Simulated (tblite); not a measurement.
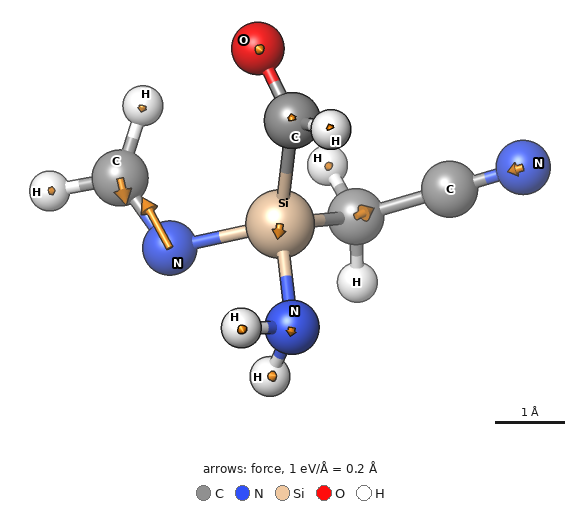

Starting geometry of C₄H₇N₃OSi with the computed forces as orange arrows. The picture is a ball-and-stick view, seen at a tilt.

The calculation used GFN2-xTB geometry optimisation, gas phase (tblite). 

### Is this structure relaxed? If not, where do the atoms go?

It isn't relaxed: the largest force vector, on an N atom, is 4.50 eV/Å. The final displacements have little in common with the starting forces (cosine between the two patterns 0.22). An N atom moves most after the best rigid fit: 3.14 Å. By element the largest moves are N 3.14 Å, H 2.18 Å, C 1.47 Å, O 0.56 Å, Si 0.20 Å. Near-neighbour distances that change, for instance: C–Si 1.861 → 1.917 Å, C–N 1.306 → 1.251 Å, C–C 1.465 → 1.426 Å, H–N 1.030 → 1.008 Å. Among the angles between lasting bonds that change: N–Si–N 94.3° → 114.2°, C–N–Si 116.7° → 133.7°, Si–N–H 105.4° → 120.5°. Among other motions, groups turn about C–Si by about 115°, N–Si by about 25°. The energy falls by 19.1 kcal/mol in 267 geometry steps. The run took 3.6 s on 1 thread of Arm Neoverse N1, with other jobs on the host.
